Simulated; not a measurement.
# Molecular dynamics of WHBrCl₅F (part 1 of 2)

The run: molecular dynamics of WHBrCl₅F. Method and program: RKS PBE/def2-SVP.

It belongs to a series of runs on one base structure; here: dynamics from the highest image of the converged band. Figures and captions count atoms from 1; the log counts them from 0 in places.

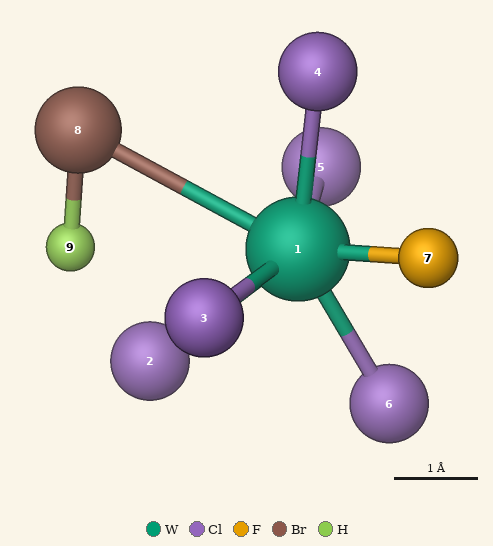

Fig. 1: The structure as given in the input (ball-and-stick view, seen at a tilt; atoms are numbered from 1 in the order of the input). Sticks mark near contacts. Bond lengths as drawn: Br–H 1.57 Å, Br–W 3.05 Å, Cl–W 2.29 to 2.59 Å and F–W 1.89 Å.

Key numbers:

| quantity | value |
| --- | --- |
| outcome | finished |
| mean temperature over the second half | 151 K |
| trajectory | 67 steps, 33.5 fs |
| ensemble | nve |
| temperature in the input | 300.0 K |
| time step | 0.5 fs |
| potential energy (last step) | −137156.8260 eV |
| mean-field energy (last step) | −137156.8260 eV |
| largest force (length of the vector) (last step) | 1.229 eV/Å |
| hardware | 4 threads of Arm Neoverse V2, 24 GiB of memory available, shared host |
| wall time | 4.2 min (CPU time 16 min) |
| peak memory | 0.33 GiB |

So short a trajectory is not equilibrated.

Input:
```yaml
crystal:
  periodic: [false, false, false]
  atoms:
    - { symbol: W, position_ang: [0.15223, 0.118421, -0.084612] }
    - { symbol: Cl, position_ang: [0.662203, -0.683473, 2.327174] }
    - { symbol: Cl, position_ang: [2.434094, -0.027147, -0.238268] }
    - { symbol: Cl, position_ang: [-0.000245, 2.157094, -1.250408] }
    - { symbol: Cl, position_ang: [-1.880349, 0.681916, 0.837207] }
    - { symbol: Cl, position_ang: [-0.518473, -2.124689, -0.009085] }
    - { symbol: F, position_ang: [0.043984, -0.404423, -1.894254] }
    - { symbol: Br, position_ang: [1.019962, 2.362459, 1.797442] }
    - { symbol: H, position_ang: [1.032896, 0.98904, 2.561004] }
basis:
  gaussian: { orbitals: def2-SVP }
hamiltonian:
  xc: pbe
md:
  timestep: 0.5
  n_steps: 67
  ensemble: nve
  temperature: 300.0
  initial_velocities: maxwell_boltzmann
  seed: 2273
```

Command:
```bash
dft run input.yaml --threads 4 --pin off --max-ram 5120MiB --backend cpu --events-out ev --progress --plain --runs-dir out
```

Log:
```
Engine: dft, aarch64-unknown-linux-gnu
Functional definition: PBE
  parameter kappa = 0.804
  parameter beta = 0.06672455060314922
  exchange = pbe_x(kappa = kappa, mu = beta*pi^2/3)
  correlation = pbe_c(beta = beta)
1833 factors; their error is unknown
mean field evaluation 1: about -137150.3413 eV, gradient 5.5e1 eV
mean field evaluation 2: about -136875.6728 eV, gradient 3.3e2 eV
mean field evaluation 4: about -137153.2386 eV, gradient 4.4e1 eV
mean field evaluation 8: about -137157.1415 eV, gradient 1.2e0 eV
mean field evaluation 16: about -137156.9975 eV, gradient 2.6e-2 eV
mean field -137156.99745721 eV, -5040.4266882005 hartree, gradient 4.2e-5 eV, S^2 0.000000; 0 other end points of the search recorded, 0 dependent functions left out
the calculation of the forces begins
reference -137156.99752654 eV, -5040.4266907483 hartree; 72, 72 occupied and 101, 101 virtual orbitals, 1833 factors
md step     0: t =     0.00 fs  T =   300.0 K  F+E_penalty+E_count = -137156.99745721 eV  E_kin = 0.271446 eV  conserved = -137156.72601121 eV  (38 SCF iters)
these checks for a lower state are left out or cut short: starts, cluster_reference, orbital_swaps, neighbouring_geometries, increment
1833 factors; their error is unknown
mean field evaluation 32: about -137156.9966 eV, gradient 1.2e-5 eV
mean field -137156.99657760 eV, -5040.4266558754 hartree, gradient 1.2e-5 eV, S^2 0.000000; 0 other end points of the search recorded, 0 dependent functions left out
[... from here on the field's lines of each further geometry are left out, up to the last ...]
md step     1: t =     0.50 fs  T =   299.0 K  F+E_penalty+E_count = -137156.99657760 eV  E_kin = 0.270571 eV  conserved = -137156.72600635 eV  (34 SCF iters)
md step     2: t =     1.00 fs  T =   296.5 K  F+E_penalty+E_count = -137156.99424487 eV  E_kin = 0.268248 eV  conserved = -137156.72599664 eV  (34 SCF iters)
md step     3: t =     1.50 fs  T =   292.5 K  F+E_penalty+E_count = -137156.99060941 eV  E_kin = 0.264627 eV  conserved = -137156.72598262 eV  (34 SCF iters)
md step     4: t =     2.00 fs  T =   287.3 K  F+E_penalty+E_count = -137156.98588843 eV  E_kin = 0.259923 eV  conserved = -137156.72596572 eV  (34 SCF iters)
md step     5: t =     2.50 fs  T =   281.2 K  F+E_penalty+E_count = -137156.98034642 eV  E_kin = 0.254399 eV  conserved = -137156.72594701 eV  (35 SCF iters)
md step     6: t =     3.00 fs  T =   274.5 K  F+E_penalty+E_count = -137156.97427742 eV  E_kin = 0.248350 eV  conserved = -137156.72592765 eV  (35 SCF iters)
md step     7: t =     3.50 fs  T =   267.5 K  F+E_penalty+E_count = -137156.96798747 eV  E_kin = 0.242079 eV  conserved = -137156.72590842 eV  (35 SCF iters)
md step     8: t =     4.00 fs  T =   260.7 K  F+E_penalty+E_count = -137156.96177960 eV  E_kin = 0.235889 eV  conserved = -137156.72589042 eV  (35 SCF iters)
md step     9: t =     4.50 fs  T =   254.3 K  F+E_penalty+E_count = -137156.95593951 eV  E_kin = 0.230065 eV  conserved = -137156.72587467 eV  (35 SCF iters)
md step    10: t =     5.00 fs  T =   248.5 K  F+E_penalty+E_count = -137156.95072236 eV  E_kin = 0.224861 eV  conserved = -137156.72586133 eV  (35 SCF iters)
md step    11: t =     5.50 fs  T =   243.7 K  F+E_penalty+E_count = -137156.94634341 eV  E_kin = 0.220492 eV  conserved = -137156.72585099 eV  (35 SCF iters)
md step    12: t =     6.00 fs  T =   240.0 K  F+E_penalty+E_count = -137156.94296827 eV  E_kin = 0.217124 eV  conserved = -137156.72584419 eV  (35 SCF iters)
md step    13: t =     6.50 fs  T =   237.5 K  F+E_penalty+E_count = -137156.94070522 eV  E_kin = 0.214864 eV  conserved = -137156.72584139 eV  (34 SCF iters)
md step    14: t =     7.00 fs  T =   236.2 K  F+E_penalty+E_count = -137156.93959872 eV  E_kin = 0.213756 eV  conserved = -137156.72584289 eV  (35 SCF iters)
md step    15: t =     7.50 fs  T =   236.3 K  F+E_penalty+E_count = -137156.93962448 eV  E_kin = 0.213776 eV  conserved = -137156.72584865 eV  (35 SCF iters)
md step    16: t =     8.00 fs  T =   237.4 K  F+E_penalty+E_count = -137156.94068729 eV  E_kin = 0.214828 eV  conserved = -137156.72585936 eV  (35 SCF iters)
md step    17: t =     8.50 fs  T =   239.5 K  F+E_penalty+E_count = -137156.94261806 eV  E_kin = 0.216743 eV  conserved = -137156.72587473 eV  (34 SCF iters)
md step    18: t =     9.00 fs  T =   242.3 K  F+E_penalty+E_count = -137156.94517607 eV  E_kin = 0.219282 eV  conserved = -137156.72589454 eV  (35 SCF iters)
md step    19: t =     9.50 fs  T =   245.5 K  F+E_penalty+E_count = -137156.94805340 eV  E_kin = 0.222135 eV  conserved = -137156.72591832 eV  (34 SCF iters)
md step    20: t =    10.00 fs  T =   248.6 K  F+E_penalty+E_count = -137156.95088399 eV  E_kin = 0.224939 eV  conserved = -137156.72594526 eV  (35 SCF iters)
md step    21: t =    10.50 fs  T =   251.2 K  F+E_penalty+E_count = -137156.95325838 eV  E_kin = 0.227285 eV  conserved = -137156.72597353 eV  (38 SCF iters)
md step    22: t =    11.00 fs  T =   252.8 K  F+E_penalty+E_count = -137156.95474881 eV  E_kin = 0.228747 eV  conserved = -137156.72600175 eV  (36 SCF iters)
md step    23: t =    11.50 fs  T =   253.0 K  F+E_penalty+E_count = -137156.95494059 eV  E_kin = 0.228913 eV  conserved = -137156.72602728 eV  (36 SCF iters)
md step    24: t =    12.00 fs  T =   251.4 K  F+E_penalty+E_count = -137156.95347497 eV  E_kin = 0.227429 eV  conserved = -137156.72604599 eV  (36 SCF iters)
md step    25: t =    12.50 fs  T =   247.6 K  F+E_penalty+E_count = -137156.95010360 eV  E_kin = 0.224049 eV  conserved = -137156.72605468 eV  (36 SCF iters)
md step    26: t =    13.00 fs  T =   241.7 K  F+E_penalty+E_count = -137156.94474246 eV  E_kin = 0.218693 eV  conserved = -137156.72604982 eV  (36 SCF iters)
md step    27: t =    13.50 fs  T =   233.7 K  F+E_penalty+E_count = -137156.93752243 eV  E_kin = 0.211493 eV  conserved = -137156.72602910 eV  (36 SCF iters)
md step    28: t =    14.00 fs  T =   224.2 K  F+E_penalty+E_count = -137156.92881955 eV  E_kin = 0.202827 eV  conserved = -137156.72599267 eV  (36 SCF iters)
md step    29: t =    14.50 fs  T =   213.6 K  F+E_penalty+E_count = -137156.91924916 eV  E_kin = 0.193305 eV  conserved = -137156.72594369 eV  (36 SCF iters)
md step    30: t =    15.00 fs  T =   203.0 K  F+E_penalty+E_count = -137156.90961201 eV  E_kin = 0.183723 eV  conserved = -137156.72588859 eV  (35 SCF iters)
md step    31: t =    15.50 fs  T =   193.4 K  F+E_penalty+E_count = -137156.90079036 eV  E_kin = 0.174953 eV  conserved = -137156.72583710 eV  (35 SCF iters)
md step    32: t =    16.00 fs  T =   185.5 K  F+E_penalty+E_count = -137156.89360415 eV  E_kin = 0.167806 eV  conserved = -137156.72579849 eV  (35 SCF iters)
md step    33: t =    16.50 fs  T =   180.0 K  F+E_penalty+E_count = -137156.88866336 eV  E_kin = 0.162883 eV  conserved = -137156.72578056 eV  (35 SCF iters)
md step    34: t =    17.00 fs  T =   177.3 K  F+E_penalty+E_count = -137156.88625054 eV  E_kin = 0.160464 eV  conserved = -137156.72578669 eV  (35 SCF iters)
md step    35: t =    17.50 fs  T =   177.3 K  F+E_penalty+E_count = -137156.88627028 eV  E_kin = 0.160456 eV  conserved = -137156.72581470 eV  (36 SCF iters)
md step    36: t =    18.00 fs  T =   179.5 K  F+E_penalty+E_count = -137156.88828060 eV  E_kin = 0.162423 eV  conserved = -137156.72585782 eV  (36 SCF iters)
md step    37: t =    18.50 fs  T =   183.1 K  F+E_penalty+E_count = -137156.89159415 eV  E_kin = 0.165687 eV  conserved = -137156.72590690 eV  (36 SCF iters)
md step    38: t =    19.00 fs  T =   187.3 K  F+E_penalty+E_count = -137156.89541757 eV  E_kin = 0.169465 eV  conserved = -137156.72595286 eV  (36 SCF iters)
md step    39: t =    19.50 fs  T =   191.2 K  F+E_penalty+E_count = -137156.89899039 eV  E_kin = 0.173001 eV  conserved = -137156.72598896 eV  (35 SCF iters)
md step    40: t =    20.00 fs  T =   194.2 K  F+E_penalty+E_count = -137156.90169146 eV  E_kin = 0.175680 eV  conserved = -137156.72601170 eV  (34 SCF iters)
md step    41: t =    20.50 fs  T =   195.7 K  F+E_penalty+E_count = -137156.90309781 eV  E_kin = 0.177077 eV  conserved = -137156.72602061 eV  (36 SCF iters)
md step    42: t =    21.00 fs  T =   195.6 K  F+E_penalty+E_count = -137156.90299722 eV  E_kin = 0.176980 eV  conserved = -137156.72601772 eV  (36 SCF iters)
md step    43: t =    21.50 fs  T =   193.8 K  F+E_penalty+E_count = -137156.90136473 eV  E_kin = 0.175359 eV  conserved = -137156.72600556 eV  (53 SCF iters)
md step    44: t =    22.00 fs  T =   190.5 K  F+E_penalty+E_count = -137156.89832160 eV  E_kin = 0.172334 eV  conserved = -137156.72598767 eV  (35 SCF iters)
md step    45: t =    22.50 fs  T =   185.8 K  F+E_penalty+E_count = -137156.89408634 eV  E_kin = 0.168119 eV  conserved = -137156.72596735 eV  (36 SCF iters)
md step    46: t =    23.00 fs  T =   180.1 K  F+E_penalty+E_count = -137156.88892908 eV  E_kin = 0.162983 eV  conserved = -137156.72594629 eV  (35 SCF iters)
md step    47: t =    23.50 fs  T =   173.7 K  F+E_penalty+E_count = -137156.88313742 eV  E_kin = 0.157211 eV  conserved = -137156.72592651 eV  (35 SCF iters)
md step    48: t =    24.00 fs  T =   167.0 K  F+E_penalty+E_count = -137156.87698882 eV  E_kin = 0.151080 eV  conserved = -137156.72590903 eV  (35 SCF iters)
md step    49: t =    24.50 fs  T =   160.1 K  F+E_penalty+E_count = -137156.87073406 eV  E_kin = 0.144840 eV  conserved = -137156.72589445 eV  (35 SCF iters)
md step    50: t =    25.00 fs  T =   153.3 K  F+E_penalty+E_count = -137156.86458702 eV  E_kin = 0.138704 eV  conserved = -137156.72588256 eV  (35 SCF iters)
md step    51: t =    25.50 fs  T =   146.8 K  F+E_penalty+E_count = -137156.85872159 eV  E_kin = 0.132848 eV  conserved = -137156.72587364 eV  (35 SCF iters)
md step    52: t =    26.00 fs  T =   140.8 K  F+E_penalty+E_count = -137156.85327016 eV  E_kin = 0.127402 eV  conserved = -137156.72586776 eV  (34 SCF iters)
md step    53: t =    26.50 fs  T =   135.3 K  F+E_penalty+E_count = -137156.84832468 eV  E_kin = 0.122461 eV  conserved = -137156.72586404 eV  (35 SCF iters)
md step    54: t =    27.00 fs  T =   130.5 K  F+E_penalty+E_count = -137156.84394163 eV  E_kin = 0.118079 eV  conserved = -137156.72586246 eV  (35 SCF iters)
md step    55: t =    27.50 fs  T =   126.3 K  F+E_penalty+E_count = -137156.84014517 eV  E_kin = 0.114282 eV  conserved = -137156.72586273 eV  (35 SCF iters)
md step    56: t =    28.00 fs  T =   122.8 K  F+E_penalty+E_count = -137156.83693188 eV  E_kin = 0.111067 eV  conserved = -137156.72586448 eV  (35 SCF iters)
md step    57: t =    28.50 fs  T =   119.8 K  F+E_penalty+E_count = -137156.83427549 eV  E_kin = 0.108408 eV  conserved = -137156.72586708 eV  (35 SCF iters)
md step    58: t =    29.00 fs  T =   117.4 K  F+E_penalty+E_count = -137156.83213286 eV  E_kin = 0.106262 eV  conserved = -137156.72587068 eV  (35 SCF iters)
md step    59: t =    29.50 fs  T =   115.6 K  F+E_penalty+E_count = -137156.83044756 eV  E_kin = 0.104573 eV  conserved = -137156.72587475 eV  (35 SCF iters)
md step    60: t =    30.00 fs  T =   114.1 K  F+E_penalty+E_count = -137156.82915559 eV  E_kin = 0.103276 eV  conserved = -137156.72587910 eV  (35 SCF iters)
md step    61: t =    30.50 fs  T =   113.1 K  F+E_penalty+E_count = -137156.82818937 eV  E_kin = 0.102306 eV  conserved = -137156.72588339 eV  (35 SCF iters)
md step    62: t =    31.00 fs  T =   112.3 K  F+E_penalty+E_count = -137156.82748205 eV  E_kin = 0.101595 eV  conserved = -137156.72588738 eV  (35 SCF iters)
md step    63: t =    31.50 fs  T =   111.7 K  F+E_penalty+E_count = -137156.82697083 eV  E_kin = 0.101080 eV  conserved = -137156.72589090 eV  (35 SCF iters)
md step    64: t =    32.00 fs  T =   111.3 K  F+E_penalty+E_count = -137156.82659969 eV  E_kin = 0.100706 eV  conserved = -137156.72589386 eV  (35 SCF iters)
md step    65: t =    32.50 fs  T =   111.0 K  F+E_penalty+E_count = -137156.82632109 eV  E_kin = 0.100425 eV  conserved = -137156.72589624 eV  (35 SCF iters)
md step    66: t =    33.00 fs  T =   110.7 K  F+E_penalty+E_count = -137156.82609689 eV  E_kin = 0.100199 eV  conserved = -137156.72589806 eV  (35 SCF iters)
the calculation of the forces begins
reference -137156.82596765 eV, -5040.4203860756 hartree; 72, 72 occupied and 101, 101 virtual orbitals, 1833 factors
1833 factors; their error is unknown
mean field evaluation 576: about -137156.8259 eV, gradient 8.2e-5 eV
mean field -137156.82589798 eV, -5040.4203835152 hartree, gradient 1.2e-5 eV, S^2 0.000000; 2 other end points of the search recorded, 0 dependent functions left out
the calculation of the forces begins
reference -137156.82596765 eV, -5040.4203860756 hartree; 72, 72 occupied and 101, 101 virtual orbitals, 1833 factors
md step    67: t =    33.50 fs  T =   110.5 K  F+E_penalty+E_count = -137156.82589798 eV  E_kin = 0.099999 eV  conserved = -137156.72589913 eV  (54 SCF iters)
```

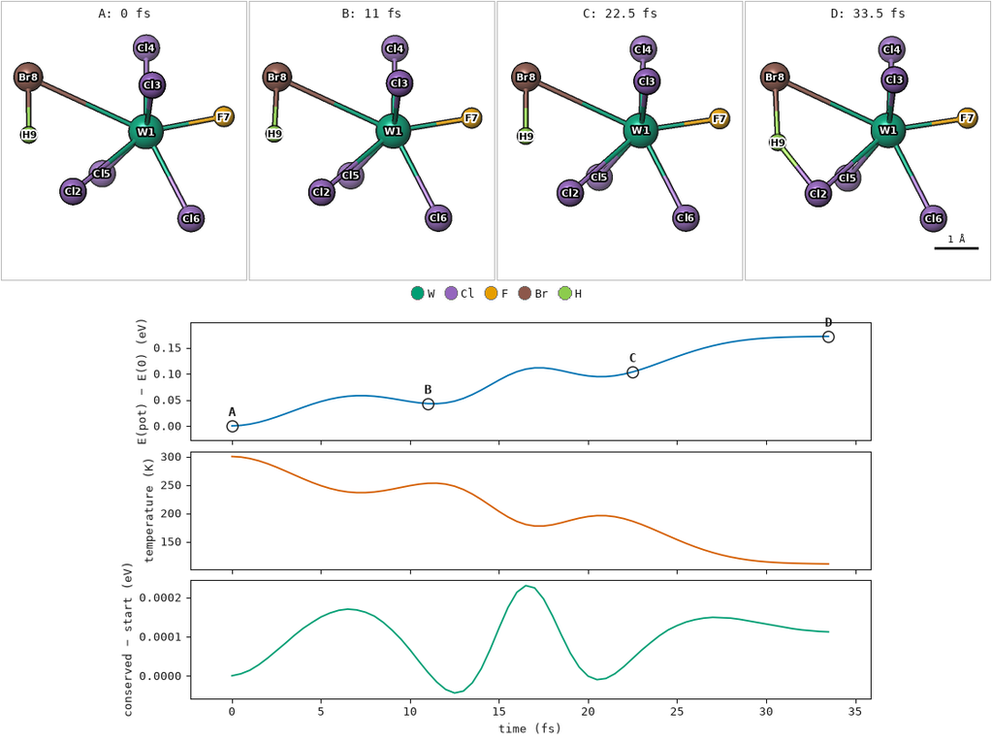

Fig. 2: Frames of the molecular dynamics (ball-and-stick, seen at a tilt) above the curves, on which the letters mark them. The trajectory kept here has 68 frames over 33.5 fs. The temperature starts at 300 K, ranges from 111 to 300 K and averages 151 K over the second half. The potential energy ends 0.172 eV above its first value. The conserved quantity stays within 0.00027 eV. After an unweighted best fit of the last frame on the first, the root-mean-square displacement is 0.11 Å.

```
Total energy: -137156.82596765 eV, -5040.4203860756 hartree
Atom 0 at     0.186345     0.143492    -0.057813 Å, force    -0.997785    -0.121166    -0.707633 eV/Å
Atom 1 at     0.560284    -0.700469     2.303109 Å, force     0.437527    -0.112517     0.501561 eV/Å
Atom 2 at     2.472350     0.094308    -0.263054 Å, force    -0.057279    -0.323880     0.141137 eV/Å
Atom 3 at    -0.036420     2.112224    -1.269719 Å, force    -0.162983     0.204473     0.019388 eV/Å
Atom 4 at    -1.940171     0.585229     0.846957 Å, force     0.392426     0.459398    -0.208247 eV/Å
Atom 5 at    -0.617926    -2.064300    -0.001640 Å, force     0.236217    -0.410882     0.142604 eV/Å
Atom 6 at     0.077945    -0.458762    -1.857117 Å, force     0.285776     0.355025     0.037849 eV/Å
Atom 7 at     1.049438     2.309837     1.749822 Å, force    -0.193115    -0.352847     0.150842 eV/Å
Atom 8 at     0.947003     0.793015     2.540634 Å, force     0.059216     0.302396    -0.077501 eV/Å
Dipole moment:     0.159938     0.019179     0.251685 e Å
```
